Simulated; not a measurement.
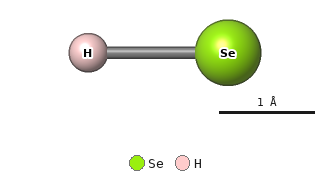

*The starting structure (ball-and-stick view, seen on its broad side).*

Bond lengths as drawn: H–Se 1.47 Å.

Geometry relaxation, with input and output: HSe

System: HSe, multiplicity 2.
Method: r2SCAN/cc-pVTZ, UKS.

The geometry comes from this level: PBE0-D4/def2-TZVP.

The input
```yaml
crystal:
  periodic: [false, false, false]
  atoms:
    - {symbol: Se, position_ang: [-0.624700, 0.225700, -0.315900]}
    - {symbol: H, position_ang: [0.624700, -0.225700, 0.315900]}
basis:
  gaussian:
    orbitals: cc-pVTZ
    final_grid: {core_spheres: 8, valence_spheres: 7, degree: 29}
magnetization:
  spin_polarized: true
  initial_magnetization: 1
hamiltonian:
  xc: r2scan
relax:
  f_tol: 0.002
```

Hardware: 1 thread of Arm Neoverse V1, 24 GiB of memory available, shared host.

Launched with:
```bash
dft run job.yaml --threads 1 --pin off --max-ram 3480MiB --events-out events.jsonl --progress --plain --runs-dir runs
```

What the program printed
```
The last accepted step is kept in runs//last_step.txt (removed where the run ends without a failure and the disk answers)
Functional definition: r2SCAN
  name "r2SCAN"
  parameter k0 = 0.174
  parameter k1 = 0.065
  parameter a1 = 4.9479
  exchange = r2scan_x(k0 = k0, k1 = k1, a1 = a1)
  correlation = r2scan_c
440 factors; their error is unknown
mean field evaluation 1: about -65365.4918 eV, gradient 6.2e0 eV
mean field evaluation 2: about -65365.6664 eV, gradient 2.8e0 eV
mean field evaluation 4: about -65365.7184 eV, gradient 2.7e-1 eV
mean field evaluation 8: about -65365.7069 eV, gradient 1.2e-2 eV
mean field evaluation 16: about -65365.4296 eV, gradient 6.0e0 eV
mean field -65365.70691361 eV, -2402.1454226077 hartree, gradient 7.8e-6 eV, S^2 0.755225; 1 other end points of the search recorded, 0 dependent functions left out
the calculation of the forces begins
reference -65365.70692151 eV, -2402.1454228981 hartree; 18, 17 occupied and 39, 40 virtual orbitals, 440 factors
relax step   1: F+E_penalty+E_count = -65365.70691361 eV  Δ(F+E_penalty+E_count) = +0.000e0 eV  max|allowed force component| = 1.192e-2 eV/Å  Δτ_max = 0.0000 Å  (49 SCF iters, accepted)
these checks for a lower state are left out or cut short: starts, cluster_reference, orbital_swaps, neighbouring_geometries, increment
440 factors; their error is unknown
mean field -65365.70691807 eV, -2402.1454227716 hartree, gradient 3.2e-5 eV, S^2 0.755224; 0 other end points of the search recorded, 0 dependent functions left out
the calculation of the forces begins
reference -65365.70692597 eV, -2402.1454230620 hartree; 18, 17 occupied and 39, 40 virtual orbitals, 440 factors
relax step   2: F+E_penalty+E_count = -65365.70691807 eV  Δ(F+E_penalty+E_count) = -4.461e-6 eV  max|allowed force component| = 2.083e-3 eV/Å  Δτ_max = 0.0003 Å  (21 SCF iters, accepted)
these checks for a lower state are left out or cut short: starts, cluster_reference, orbital_swaps, neighbouring_geometries, increment
440 factors; their error is unknown
mean field evaluation 32: about -65365.7069 eV, gradient 1.1e-5 eV
mean field -65365.70691821 eV, -2402.1454227767 hartree, gradient 1.1e-5 eV, S^2 0.755224; 0 other end points of the search recorded, 0 dependent functions left out
the calculation of the forces begins
reference -65365.70692611 eV, -2402.1454230672 hartree; 18, 17 occupied and 39, 40 virtual orbitals, 440 factors
relax step   3: F+E_penalty+E_count = -65365.70691821 eV  Δ(F+E_penalty+E_count) = -1.400e-7 eV  max|allowed force component| = 2.648e-6 eV/Å  Δτ_max = 0.0001 Å  (21 SCF iters, accepted)
```

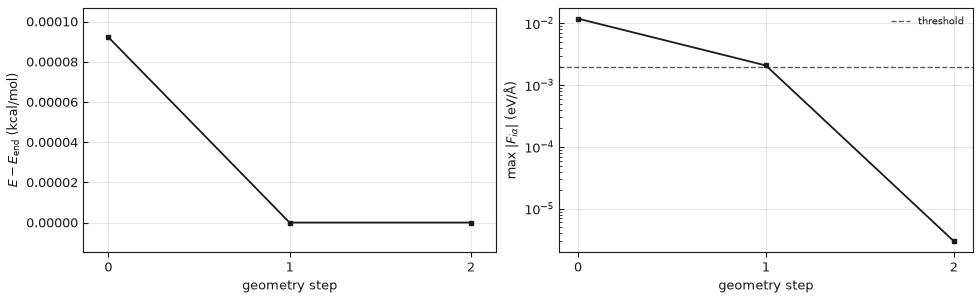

*Progress of the relaxation, step by step (the first geometry is step 0 here and step 1 in the log).*

Over 2 geometry steps the energy falls by next to nothing (0.0 kcal/mol). Largest force component: 0.012 eV/Å at the start, under 0.0001 eV/Å at the end. No atom moves by more than 0.005 Å after the best rigid fit.

```
440 factors; their error is unknown
mean field -65365.70691821 eV, -2402.1454227767 hartree, gradient 1.3e-5 eV, S^2 0.755224; 2 other end points of the search recorded, 0 dependent functions left out
the calculation of the forces begins
reference -65365.70692611 eV, -2402.1454230672 hartree; 18, 17 occupied and 39, 40 virtual orbitals, 440 factors
Total energy: -65365.70692611 eV, -2402.1454230672 hartree
Atom 0 at    -0.624422     0.225599    -0.315759 Å, force    -0.000003     0.000001    -0.000001 eV/Å
Atom 1 at     0.624422    -0.225599     0.315759 Å, force     0.000003    -0.000001     0.000001 eV/Å
Dipole moment:     0.109638    -0.039612     0.055442 e Å
```

Trajectory as extended XYZ (Å, eV, eV/Å), 3 frames, from step=1 to step=3
```
2
Properties=species:S:1:pos:R:3:forces:R:3 step=1 energy=-65365.70691
Se   -0.6247    0.2257   -0.3159    0.0119  -0.0043   0.0060
H     0.6247   -0.2257    0.3159   -0.0119   0.0043  -0.0060
2
Properties=species:S:1:pos:R:3:forces:R:3 step=2 energy=-65365.70692
Se   -0.6245    0.2256   -0.3158    0.0021  -0.0008   0.0011
H     0.6245   -0.2256    0.3158   -0.0021   0.0008  -0.0011
2
Properties=species:S:1:pos:R:3:forces:R:3 step=3 energy=-65365.70692
Se   -0.6244    0.2256   -0.3158    0.0000   0.0000   0.0000
H     0.6244   -0.2256    0.3158    0.0000   0.0000   0.0000
```

Summary

```json
{"quantity": "outcome", "value": "converged"}
{"quantity": "total energy", "value": "−2402.145423 hartree"}
{"quantity": "basis functions", "value": "57"}
{"quantity": "largest force", "value": "0.000 eV/Å"}
{"quantity": "⟨S²⟩", "value": "0.755"}
{"quantity": "SCF solution under orbital rotations", "value": "stable"}
{"quantity": "dipole moment", "value": "0.62 D"}
{"quantity": "wall time", "value": "6 s"}
{"quantity": "peak memory", "value": "0.096 GiB"}
```
